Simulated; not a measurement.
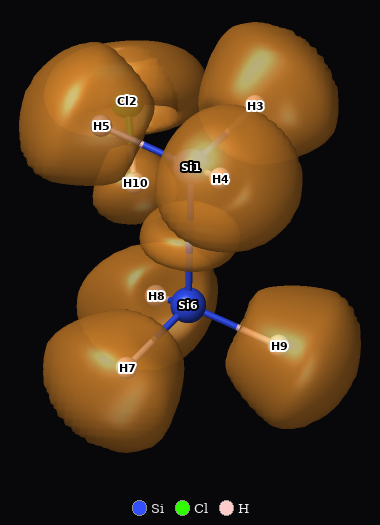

*H6Si2···HCl. Isosurface of the ELF at 0.85 (orange), seen at an oblique angle. Core shells and regions of very low density are left out.*

Theory: RKS PBE0-D4/6-31G* in the program.

```yaml
atoms:
  - { symbol: Si, position_ang: [-0.4753, 0.1278, -0.4998] }
  - { symbol: Cl, position_ang: [0.4959, -0.8381, 3.2939] }
  - { symbol: H, position_ang: [0.5077, 1.0315, 0.1574] }
  - { symbol: H, position_ang: [-0.6466, 0.5463, -1.9197] }
  - { symbol: H, position_ang: [0.0407, -1.2683, -0.4661] }
  - { symbol: Si, position_ang: [-2.5395, 0.2467, 0.5937] }
  - { symbol: H, position_ang: [-3.5541, -0.6219, -0.0660] }
  - { symbol: H, position_ang: [-2.4138, -0.2238, 2.0107] }
  - { symbol: H, position_ang: [-3.0509, 1.6449, 0.6390] }
  - { symbol: H, position_ang: [-0.7305, -0.6452, 2.9512] }
```

Describe the localisation domains.

At this value the surface marks out one region between bonded Si–Si atoms (shared pairs), seven regions around hydrogen nuclei and one ring or bowl of non-bonding electrons around Cl.

Values along some short contacts:
H8···H10 (1.97 Å): the ELF dips to about 0.05 between them. Si–Si (2.34 Å): the ELF peaks at about 1 between the atoms: localised, covalent bonding.

Cost: the PBE0-D4/6-31G* relaxation behind this (10 atoms in its input) needed 16 s on one thread of Intel Xeon 6975P-C (Granite Rapids), with a peak memory of 0.16 GiB. The command was `dft run input.yaml --threads 1 --pin off --max-ram 2048MiB --backend cpu --events-out ev --progress --plain --runs-dir out`. The host was shared, so the time is rough. The program was a development build.
